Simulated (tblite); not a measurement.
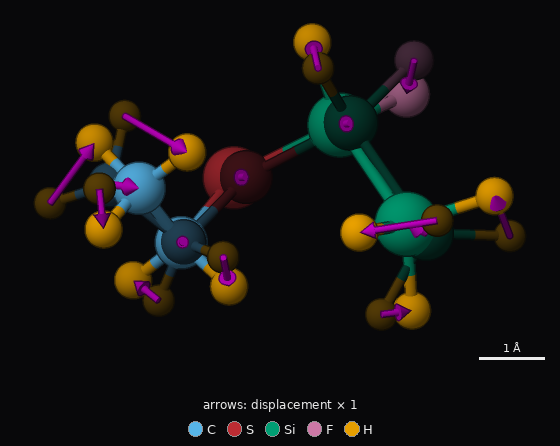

This is a relaxation of C2H9FSSi2. The starting structure is drawn faded, the final one solid; purple arrows show the displacements, at their true length. The two geometries are superimposed by the best rigid fit.

A ball-and-stick model, seen at a tilt.

Method: GFN2-xTB geometry optimisation, gas phase in tblite 0.8.0. 

> What happened in the run?

Over 193 geometry steps the energy falls by 14.0 kcal/mol. The largest move after the best rigid fit is that of an H atom, 1.67 Å. By element the largest moves are H 1.67 Å, F 0.75 Å, C 0.60 Å, S 0.38 Å, Si 0.38 Å. Among the contacts that change: Si–Si 2.245 → 2.310 Å, F–Si 1.676 → 1.613 Å, C–H 1.129 → 1.091 Å, H–Si 1.489 → 1.460 Å. Bond angles that change, for instance: Si–Si–H 109.1° → 119.7°, S–Si–F 112.3° → 103.4°, S–C–H 112.5° → 104.7°. Among other motions, groups turn about Si–Si by about 50°, C–C by about 45°, C–S by about 30°. The run took 3.2 s on 1 thread of Intel(R) Xeon(R) Processor @ 2.70GHz, on a shared host.
